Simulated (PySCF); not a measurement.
# C₄H₆ (triplet): electronic structure in real space, part 3 of 3

For C₄H₆ (triplet), the scripts below see where an electron leaves and enters, measure its response to a uniform field and analyse its density (charges, bond critical points, surface potential).

PySCF 2.14.0; Gaussian basis, gas phase.

### 5 Density, bond paths and surface potential (HF/def2-tzvp)

Contents of input.py:

```python
import numpy as np
from pyscf import gto, scf, dft
from pyscf.scf import atom_ks, atom_hf
from scipy.linalg import block_diag

def solve(mol, dm0=None, hcore=None):
    mf = scf.UHF(mol) if mol.spin else scf.RHF(mol)
    mf = mf.density_fit(auxbasis='def2-universal-jkfit')
    mf.conv_tol, mf.max_cycle = 1e-8, 80
    if hcore is not None:
        mf.get_hcore = lambda *args: hcore
    mf.kernel(dm0)
    if not mf.converged:
        mf = mf.newton().run(mf.mo_coeff, mf.mo_occ, max_cycle=30)
    assert mf.converged, 'SCF not converged'
    return mf

mol = gto.M(atom='''
C     -0.00001    -1.02073    -0.00003
C     -1.08755     0.00000     0.00000
C     -0.00001     1.02074     0.00003
C      1.08753     0.00000     0.00000
H      0.00016    -2.09078     0.00008
H     -1.75173    -0.00002     0.87893
H     -1.75172     0.00002    -0.87893
H      0.00016     2.09079    -0.00008
H      1.75170    -0.00002    -0.87893
H      1.75170     0.00003     0.87893
''', basis='def2-tzvp', charge=0, spin=2, verbose=4)
mf = solve(mol)
mf.analyze()
# spherically averaged free atoms, for the promolecule
atm = scf.atom_hf.get_atm_nrhf(mol)
pro = block_diag(*[(atm[a[0]][2] * atm[a[0]][3]) @ atm[a[0]][2].T for a in mol._atom])
np.savez('result.npz', e=mf.e_tot, c=mf.mo_coeff, occ=mf.mo_occ, eps=mf.mo_energy, pro=pro, dip=mf.dip_moment(verbose=0), s2=mf.spin_square()[0])
```

On the command line:

```sh
OMP_NUM_THREADS=1 python input.py
```

Log:

```text
[ENV] PYSCF_TMPDIR <dir>
[ENV] PYSCF_MAX_MEMORY 1375
[INPUT] verbose = 4
[INPUT] num. atoms = 10
[INPUT] num. electrons = 30
[INPUT] charge = 0
[INPUT] spin (= nelec alpha-beta = 2S) = 2
[INPUT] symmetry False subgroup None
[INPUT] Mole.unit = angstrom
[INPUT] Symbol           X                Y                Z      unit          X                Y                Z       unit  Magmom
[INPUT]  1 C     -0.000010000000  -1.020730000000  -0.000030000000 AA   -0.000018897261  -1.928900147127  -0.000056691784 Bohr   0.0
[INPUT]  2 C     -1.087550000000   0.000000000000   0.000000000000 AA   -2.055171646771   0.000000000000   0.000000000000 Bohr   0.0
[INPUT]  3 C     -0.000010000000   1.020740000000   0.000030000000 AA   -0.000018897261   1.928919044389   0.000056691784 Bohr   0.0
[INPUT]  4 C      1.087530000000   0.000000000000   0.000000000000 AA    2.055133852248   0.000000000000   0.000000000000 Bohr   0.0
[INPUT]  5 H      0.000160000000  -2.090780000000   0.000080000000 AA    0.000302356180  -3.951001586718   0.000151178090 Bohr   0.0
[INPUT]  6 H     -1.751730000000  -0.000020000000   0.878930000000 AA   -3.310289944184  -0.000037794522   1.660936982664 Bohr   0.0
[INPUT]  7 H     -1.751720000000   0.000020000000  -0.878930000000 AA   -3.310271046923   0.000037794522  -1.660936982664 Bohr   0.0
[INPUT]  8 H      0.000160000000   2.090790000000  -0.000080000000 AA    0.000302356180   3.951020483979  -0.000151178090 Bohr   0.0
[INPUT]  9 H      1.751700000000  -0.000020000000  -0.878930000000 AA    3.310233252401  -0.000037794522  -1.660936982664 Bohr   0.0
[INPUT] 10 H      1.751700000000   0.000030000000   0.878930000000 AA    3.310233252401   0.000056691784   1.660936982664 Bohr   0.0

nuclear repulsion = 112.61829522237
number of shells = 68
number of NR pGTOs = 232
number of NR cGTOs = 160
basis = def2-tzvp
ecp = {}

******** <class 'pyscf.df.df_jk.DFUHF'> ********
method = DFUHF
initial guess = minao
damping factor = 0
level_shift factor = 0
DIIS = <class 'pyscf.scf.diis.CDIIS'>
diis_start_cycle = 1
diis_space = 8
diis_damp = 0
SCF conv_tol = 1e-08
SCF conv_tol_grad = None
SCF max_cycles = 80
direct_scf = False
number electrons alpha = 16  beta = 14
Set gradient conv threshold to 0.0001
******** <class 'pyscf.df.df.DF'> ********
auxbasis = def2-universal-jkfit
init E= -155.754149014828
[... the frontier-level lines of each cycle are left out ...]


cycle= 1 E= -154.818307227903  delta_E= 0.936  |g|= 0.268  |ddm|= 1.67
cycle= 2 E= -154.880038586189  delta_E= -0.0617  |g|= 0.0959  |ddm|= 0.414
cycle= 3 E= -154.888677760434  delta_E= -0.00864  |g|= 0.0426  |ddm|= 0.138
cycle= 4 E= -154.890339953215  delta_E= -0.00166  |g|= 0.0168  |ddm|= 0.0632
cycle= 5 E= -154.890797724066  delta_E= -0.000458  |g|= 0.00811  |ddm|= 0.0342
cycle= 6 E= -154.89093928756  delta_E= -0.000142  |g|= 0.0027  |ddm|= 0.0258
cycle= 7 E= -154.890955735233  delta_E= -1.64e-05  |g|= 0.000823  |ddm|= 0.0095
cycle= 8 E= -154.890957056501  delta_E= -1.32e-06  |g|= 0.000344  |ddm|= 0.0023
cycle= 9 E= -154.890957243856  delta_E= -1.87e-07  |g|= 0.000155  |ddm|= 0.00072
cycle= 10 E= -154.89095728771  delta_E= -4.39e-08  |g|= 5.96e-05  |ddm|= 0.000333
cycle= 11 E= -154.890957295629  delta_E= -7.92e-09  |g|= 1.59e-05  |ddm|= 0.000153
Extra cycle  E= -154.890957296003  delta_E= -3.74e-10  |g|= 9.63e-06  |ddm|= 3.28e-05
converged SCF energy = -154.890957296003  <S^2> = 2.0385027  2S+1 = 3.0255596
**** SCF Summaries ****
Total Energy =                        -154.890957296002853
Nuclear Repulsion Energy =             112.618295222369511
One-electron Energy =                 -430.858650797579230
Two-electron Energy =                  163.349398279206838
Two-electron Coulomb Energy =          186.311667741451117
DFT Exchange-Correlation Energy =      -22.962269462244279
**** MO energy ****
                             alpha | beta                alpha | beta
MO #1   energy= -11.2254123463681  | -11.2259803384242  occ= 1 | 1
MO #2   energy= -11.2253346072282  | -11.2259595585822  occ= 1 | 1
MO #3   energy= -11.2190117461208  | -11.1998530057396  occ= 1 | 1
MO #4   energy= -11.2189185228024  | -11.199850745007   occ= 1 | 1
MO #5   energy= -1.16066780423261  | -1.11516435479584  occ= 1 | 1
MO #6   energy= -0.909852388766181 | -0.910100401683231 occ= 1 | 1
MO #7   energy= -0.889789787244993 | -0.798993436372406 occ= 1 | 1
MO #8   energy= -0.734515998967566 | -0.694852005301126 occ= 1 | 1
MO #9   energy= -0.679012509519222 | -0.658808129478363 occ= 1 | 1
MO #10  energy= -0.643311979877321 | -0.573704637082574 occ= 1 | 1
MO #11  energy= -0.54565167199938  | -0.521001865851087 occ= 1 | 1
MO #12  energy= -0.517781364802559 | -0.508448498637603 occ= 1 | 1
MO #13  energy= -0.480248607653156 | -0.469281867875208 occ= 1 | 1
MO #14  energy= -0.475419485520514 | -0.457579101564237 occ= 1 | 1
MO #15  energy= -0.354926547745965 | 0.127031209407427  occ= 1 | 0
MO #16  energy= -0.320431666693111 | 0.146222263079244  occ= 1 | 0
MO #17  energy= 0.156906389117741  | 0.160990451586403  occ= 0 | 0
MO #18  energy= 0.170913760463173  | 0.173630433838239  occ= 0 | 0
MO #19  energy= 0.183148644851355  | 0.192304324530174  occ= 0 | 0
MO #20  energy= 0.197099857709771  | 0.207978519667508  occ= 0 | 0
MO #21  energy= 0.201344903113024  | 0.209128555621383  occ= 0 | 0
MO #22  energy= 0.236136496462308  | 0.238011517929657  occ= 0 | 0
MO #23  energy= 0.272731496755787  | 0.280573876421188  occ= 0 | 0
MO #24  energy= 0.275317464876745  | 0.28089075063772   occ= 0 | 0
MO #25  energy= 0.279521599496041  | 0.283440349256443  occ= 0 | 0
MO #26  energy= 0.311910532735798  | 0.315548391854577  occ= 0 | 0
MO #27  energy= 0.363004073455923  | 0.364888964122404  occ= 0 | 0
MO #28  energy= 0.368396645054843  | 0.396915087229409  occ= 0 | 0
MO #29  energy= 0.394176447494057  | 0.423605392167755  occ= 0 | 0
MO #30  energy= 0.404321992993376  | 0.431679875426762  occ= 0 | 0
MO #31  energy= 0.404880427772784  | 0.463776177542431  occ= 0 | 0
MO #32  energy= 0.410989926931305  | 0.472471301455519  occ= 0 | 0
MO #33  energy= 0.465808000230899  | 0.494586061819174  occ= 0 | 0
MO #34  energy= 0.476004022704925  | 0.500185355386507  occ= 0 | 0
MO #35  energy= 0.513388676065745  | 0.536040205277693  occ= 0 | 0
MO #36  energy= 0.543395958238399  | 0.566040492592633  occ= 0 | 0
MO #37  energy= 0.570098970297579  | 0.573856257599657  occ= 0 | 0
MO #38  energy= 0.570583688593545  | 0.585130515897064  occ= 0 | 0
MO #39  energy= 0.573685618652896  | 0.589113699271369  occ= 0 | 0
MO #40  energy= 0.598689786261391  | 0.603902370199086  occ= 0 | 0
MO #41  energy= 0.60313295022131   | 0.612918290909981  occ= 0 | 0
MO #42  energy= 0.626868819666512  | 0.635331842136611  occ= 0 | 0
MO #43  energy= 0.632890795075235  | 0.668542560417405  occ= 0 | 0
...
pop of  1 C 4s        0.00052 | 0.00056
pop of  1 C 5s        0.00001 | 0.00002
pop of  1 C 2px       0.49808 | 0.54041
pop of  1 C 2py       0.47047 | 0.54389
pop of  1 C 2pz       0.52205 | 0.57749
pop of  1 C 3px       0.00170 | 0.00175
pop of  1 C 3py       0.00137 | 0.00135
pop of  1 C 3pz       0.00141 | 0.00046
pop of  1 C 4px       0.00018 | 0.00029
pop of  1 C 4py       0.00006 | 0.00014
pop of  1 C 4pz       0.00038 | 0.00034
pop of  1 C 3dxy      0.00156 | 0.00152
pop of  1 C 3dyz      0.00117 | 0.00000
pop of  1 C 3dz^2     0.00150 | 0.00179
pop of  1 C 3dxz      0.00162 | 0.00041
pop of  1 C 3dx2-y2    0.00040 | 0.00037
pop of  1 C 4dxy      0.00012 | 0.00018
pop of  1 C 4dyz      0.00002 | 0.00000
pop of  1 C 4dz^2     0.00015 | 0.00015
pop of  1 C 4dxz      0.00023 | 0.00019
pop of  1 C 4dx2-y2    0.00014 | 0.00012
pop of  1 C 4f-3      0.00005 | 0.00005
pop of  1 C 4f-2      0.00000 | 0.00000
pop of  1 C 4f-1      0.00001 | 0.00001
pop of  1 C 4f+0      0.00004 | 0.00001
pop of  1 C 4f+1      0.00072 | 0.00075
pop of  1 C 4f+2      0.00014 | 0.00005
pop of  1 C 4f+3      0.00030 | 0.00027
pop of  2 C 1s        0.99999 | 0.99999
pop of  2 C 2s        0.56220 | 0.47665
pop of  2 C 3s        0.00124 | 0.00186
pop of  2 C 4s        0.00031 | 0.00013
pop of  2 C 5s        0.00002 | 0.00004
pop of  2 C 2px       0.52366 | 0.47165
pop of  2 C 2py       0.54710 | 0.50640
pop of  2 C 2pz       0.94819 | 0.04150
pop of  2 C 3px       0.00145 | 0.00144
pop of  2 C 3py       0.00141 | 0.00168
pop of  2 C 3pz       0.01138 | 0.00059
pop of  2 C 4px       0.00005 | 0.00006
pop of  2 C 4py       0.00035 | 0.00030
pop of  2 C 4pz       0.00011 | 0.00001
pop of  2 C 3dxy      0.00147 | 0.00140
pop of  2 C 3dyz      0.00020 | 0.00003
pop of  2 C 3dz^2     0.00042 | 0.00282
pop of  2 C 3dxz      0.00003 | 0.00004
pop of  2 C 3dx2-y2    0.00082 | 0.00070
pop of  2 C 4dxy      0.00016 | 0.00019
pop of  2 C 4dyz      0.00012 | 0.00002
pop of  2 C 4dz^2     0.00012 | 0.00011
pop of  2 C 4dxz      0.00005 | 0.00003
pop of  2 C 4dx2-y2    0.00026 | 0.00028
pop of  2 C 4f-3      0.00052 | 0.00035
pop of  2 C 4f-2      0.00002 | 0.00001
pop of  2 C 4f-1      0.00026 | 0.00058
pop of  2 C 4f+0      0.00005 | 0.00001
pop of  2 C 4f+1      0.00002 | 0.00014
pop of  2 C 4f+2      0.00015 | 0.00000
pop of  2 C 4f+3      0.00002 | 0.00002
pop of  3 C 1s        0.99999 | 0.99999
pop of  3 C 2s        0.48149 | 0.51397
pop of  3 C 3s        0.00133 | 0.00123
pop of  3 C 4s        0.00052 | 0.00056
pop of  3 C 5s        0.00001 | 0.00002
pop of  3 C 2px       0.49808 | 0.54041
pop of  3 C 2py       0.47049 | 0.54391
pop of  3 C 2pz       0.52205 | 0.57749
pop of  3 C 3px       0.00170 | 0.00175
pop of  3 C 3py       0.00137 | 0.00135
pop of  3 C 3pz       0.00141 | 0.00046
pop of  3 C 4px       0.00018 | 0.00029
pop of  3 C 4py       0.00006 | 0.00014
pop of  3 C 4pz       0.00038 | 0.00034
pop of  3 C 3dxy      0.00156 | 0.00152
pop of  3 C 3dyz      0.00117 | 0.00000
pop of  3 C 3dz^2     0.00150 | 0.00179
pop of  3 C 3dxz      0.00162 | 0.00041
pop of  3 C 3dx2-y2    0.00040 | 0.00037
pop of  3 C 4dxy      0.00012 | 0.00018
pop of  3 C 4dyz      0.00002 | 0.00000
pop of  3 C 4dz^2     0.00015 | 0.00015
pop of  3 C 4dxz      0.00023 | 0.00019
pop of  3 C 4dx2-y2    0.00014 | 0.00012
pop of  3 C 4f-3      0.00005 | 0.00005
pop of  3 C 4f-2      0.00000 | 0.00000
pop of  3 C 4f-1      0.00001 | 0.00001
pop of  3 C 4f+0      0.00004 | 0.00001
pop of  3 C 4f+1      0.00072 | 0.00075
pop of  3 C 4f+2      0.00014 | 0.00005
pop of  3 C 4f+3      0.00030 | 0.00027
pop of  4 H 1s        0.41588 | 0.46957
pop of  4 H 2s        0.00268 | 0.00315
pop of  4 H 3s        0.00129 | 0.00104
pop of  4 H 2px       0.00002 | 0.00002
pop of  4 H 2py       0.00057 | 0.00071
pop of  4 H 2pz       0.00052 | 0.00000
pop of  5 H 1s        0.49052 | 0.41087
pop of  5 H 2s        0.00241 | 0.00200
pop of  5 H 3s        0.00110 | 0.00090
pop of  5 H 2px       0.00023 | 0.00027
pop of  5 H 2py       0.00010 | 0.00001
pop of  5 H 2pz       0.00045 | 0.00032
pop of  6 H 1s        0.49052 | 0.41087
pop of  6 H 2s        0.00241 | 0.00200
pop of  6 H 3s        0.00110 | 0.00090
pop of  6 H 2px       0.00023 | 0.00027
pop of  6 H 2py       0.00010 | 0.00001
pop of  6 H 2pz       0.00045 | 0.00032
pop of  7 H 1s        0.41588 | 0.46957
pop of  7 H 2s        0.00268 | 0.00315
pop of  7 H 3s        0.00129 | 0.00104
pop of  7 H 2px       0.00002 | 0.00002
pop of  7 H 2py       0.00057 | 0.00071
pop of  7 H 2pz       0.00052 | 0.00000
pop of  8 H 1s        0.49052 | 0.41087
pop of  8 H 2s        0.00241 | 0.00200
pop of  8 H 3s        0.00110 | 0.00090
pop of  8 H 2px       0.00023 | 0.00027
pop of  8 H 2py       0.00010 | 0.00001
pop of  8 H 2pz       0.00045 | 0.00032
pop of  9 H 1s        0.49052 | 0.41087
pop of  9 H 2s        0.00241 | 0.00200
pop of  9 H 3s        0.00110 | 0.00090
pop of  9 H 2px       0.00023 | 0.00027
pop of  9 H 2py       0.00010 | 0.00001
pop of  9 H 2pz       0.00045 | 0.00032
In total            16.00000 | 14.00000
 ** Mulliken atomic charges   ( Nelec_alpha | Nelec_beta ) **
charge of  0C =     -0.11118  (     3.60215      2.50903 )
charge of  1C =     -0.17499  (     2.98724      3.18774 )
charge of  2C =     -0.11118  (     3.60216      2.50903 )
charge of  3C =     -0.17500  (     2.98726      3.18775 )
charge of  4H =      0.10455  (     0.42095      0.47450 )
charge of  5H =      0.09082  (     0.49482      0.41436 )
charge of  6H =      0.09082  (     0.49482      0.41436 )
charge of  7H =      0.10455  (     0.42095      0.47450 )
charge of  8H =      0.09081  (     0.49482      0.41437 )
charge of  9H =      0.09081  (     0.49482      0.41437 )
Dipole moment(X, Y, Z, Debye):  0.00001, -0.00000, -0.00001
Spherically averaged atomic HF for {'C', 'H'}

******** <class 'pyscf.scf.atom_hf.AtomSphAverageRHF'> ********
method = AtomSphAverageRHF
initial guess = minao
damping factor = 0
level_shift factor = 0
DIIS = <class 'pyscf.scf.diis.CDIIS'>
diis_start_cycle = 1
diis_space = 8
diis_damp = 0
SCF conv_tol = 1e-09
SCF conv_tol_grad = None
SCF max_cycles = 50
direct_scf = True
direct_scf_tol = 1e-13
atom = C
Set gradient conv threshold to 3.16228e-05
Initial guess from minao.
init E= -37.2852691175423
cycle= 1 E= -37.3316491299503  delta_E= -0.0464  |g|=    0  |ddm|= 0.417
cycle= 2 E= -37.3386686158948  delta_E= -0.00702  |g|=    0  |ddm|= 0.195
cycle= 3 E= -37.3400976281245  delta_E= -0.00143  |g|=    0  |ddm|= 0.0534
cycle= 4 E= -37.3401094623504  delta_E= -1.18e-05  |g|=    0  |ddm|= 0.00784
cycle= 5 E= -37.3401095150855  delta_E= -5.27e-08  |g|=    0  |ddm|= 0.000642
cycle= 6 E= -37.3401095158364  delta_E= -7.51e-10  |g|=    0  |ddm|= 7.73e-05
Extra cycle  E= -37.3401095158372  delta_E= -7.96e-13  |g|=    0  |ddm|= 4.39e-06
Atomic HF for atom  C  converged. SCF energy = -37.3401095158372

******** 1 electron system ********
Atomic HF for atom  H  converged. SCF energy = -0.499809832231889
```

Wall time 4.1 s (1 thread of AMD EPYC 7R43 (Zen 3), shared host); peak memory 0.39 GiB.

### 6 Post-processing

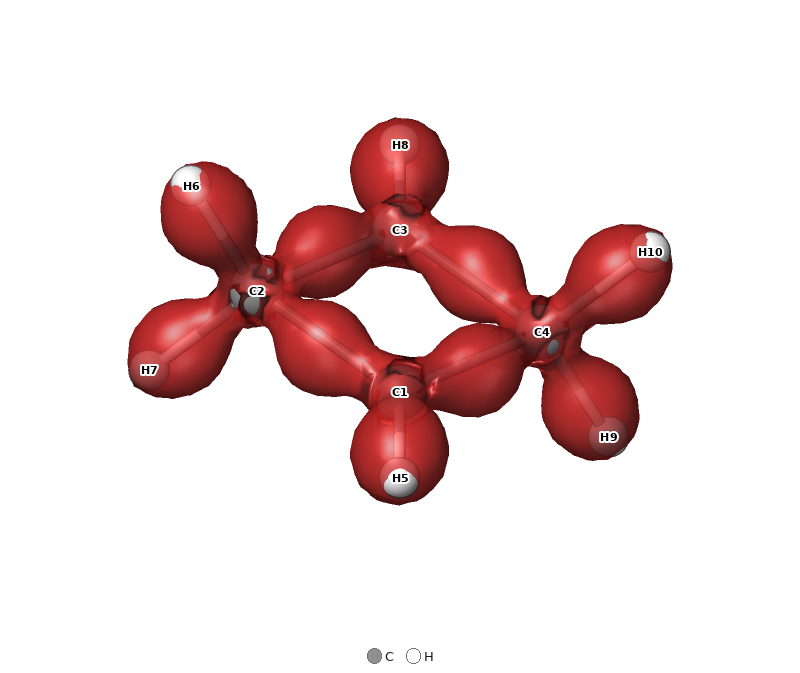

Deformation density (molecule less spherical, spin-averaged free atoms at the same positions), surfaces at ±0.3 e/Å³; red: gain, blue: loss.

At which bond critical points is the gain of density largest, and at which smallest?

C1–H5 and C3–H8: +0.77 e/Å³ at the bond critical point (bond length 1.07 Å, Mayer order 1.0). C2–H7, C2–H6, C4–H9 and C4–H10: +0.69 e/Å³ at the bond critical point (bond length 1.10 Å, Mayer order 1.0). C1–C2, C1–C4, C3–C4 and C2–C3: +0.64 e/Å³ at the bond critical point (bond length 1.49 Å, Mayer order 1.0). In all, 2.3 electrons are displaced relative to the promolecule.

Where do the Hirshfeld charges lie?

The highest Hirshfeld charge is on H5 and H8 (+0.05 e), the lowest on C2 and C4 (−0.09 e).

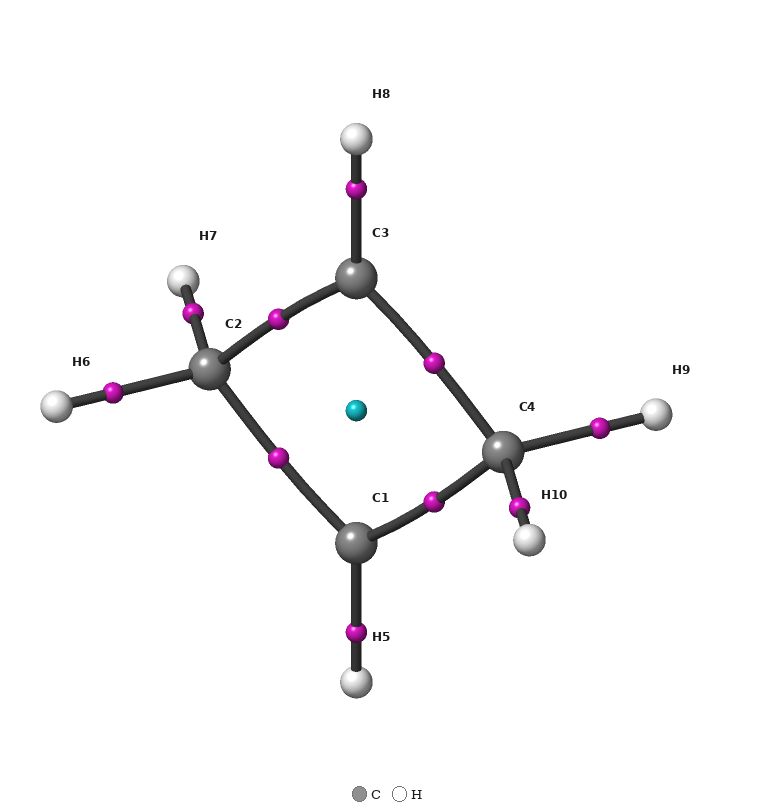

Molecular graph of the electron density (QTAIM): bond paths, bond critical points (magenta), ring points (cyan, if any); weak paths are dashed.

How many critical points of each kind are there, and does the count close?

10 nuclei, 10 bond, 1 ring and 0 cage critical points: 10 − 10 + 1 − 0 = 1, as the Poincaré–Hopf relation requires.

Tabulate density, Laplacian, ellipticity and energy density at the bond critical points (atomic units).

```tsv
bond	length (Å)	ρ (a.u.)	∇²ρ (a.u.)	ε	H (a.u.)
C1–H5 (×2)	1.070	0.295	−1.11	0.06	−0.321
C2–H7 (×4)	1.102	0.277	−0.99	0.01	−0.287
C1–C2 (×4)	1.492	0.274	−0.80	0.05	−0.268
```

What kind of interaction is C1–H5?

Shared-shell (covalent): ρ = 0.295, ∇²ρ = −1.11, H = −0.321 a.u.

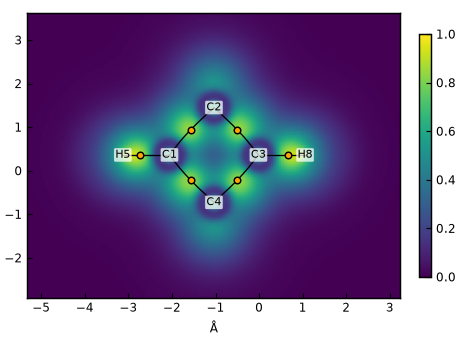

Localised orbital locator (LOL) in the plane of C1, C2, C3, C4, H5 and H8, with bond paths and bond critical points (dots).

Rank the bonds in the plane by LOL at their critical points.

C1–H5 and C3–H8: about 0.90; C1–C2, C1–C4, C3–C4 and C2–C3: about 0.83. Values above 0.5 mark slow, localised electrons, as in shared pairs; low values at a critical point mark a polar or closed-shell contact whose critical point lies between the shells.

Where along C1–H5 does the critical point lie?

0.69 Å from C1 and 0.38 Å from H5.

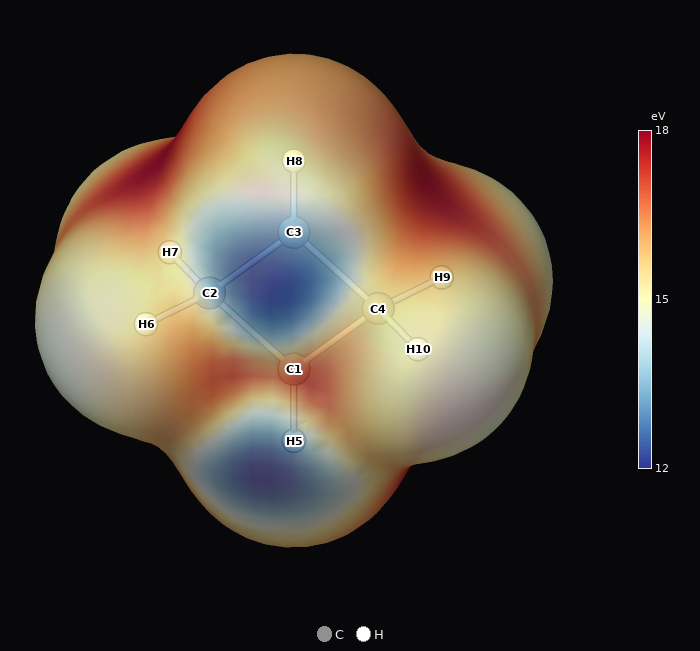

Average local ionisation energy on the surface of electron density 0.001 a.u.

Locate the minima of the map.

The lowest local ionisation energy is 12.1 eV, off the C3–H8 bond (2.0 Å from its atoms), and at symmetry-equivalent points. Further minima include 14.4 eV, 1.4 Å from H10, and at symmetry-equivalent points. For comparison, the highest occupied orbital lies at −8.7 eV.

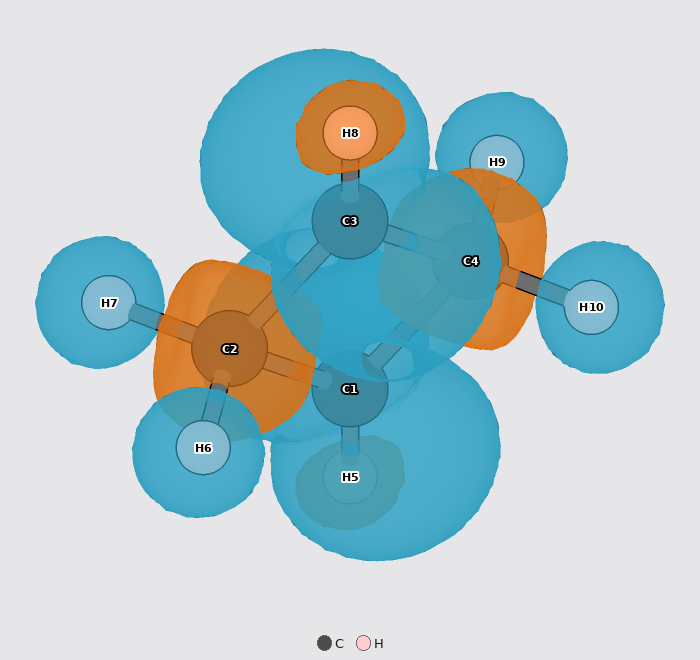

Spin density ρα − ρβ at ±0.03 e/Å³ (light blue: excess α, orange: excess β).

Give the atomic spin populations that go with this picture.

Hirshfeld spin populations: C1 and C3 +0.79, H6, H7, H9 and H10 +0.06 and C2 and C4 +0.06. ⟨S²⟩ = 2.04, against 2.00 for a pure state. The picture also shows local β spin from spin polarisation near C2, C4, H5 and H8; in the Hirshfeld sums, whose atoms overlap, α spin outweighs it there.

### 7 Summary of results

What follows sums up all 3 parts.

| quantity | value |
| --- | --- |
| polarisability along the field (HF/def2-tzvp) | 41.9 bohr³ |
| dipole moment (HF/def2-tzvp) | 0.00 D |
| HOMO, LUMO (HF/def2-tzvp) | -8.72, 3.46 eV |

What this shows: At HF/def2-tzvp: The highest Hirshfeld charge is on H5 and H8 (+0.05 e), the lowest on C2 and C4 (−0.09 e). All values hold at the given geometry, in the gas phase.
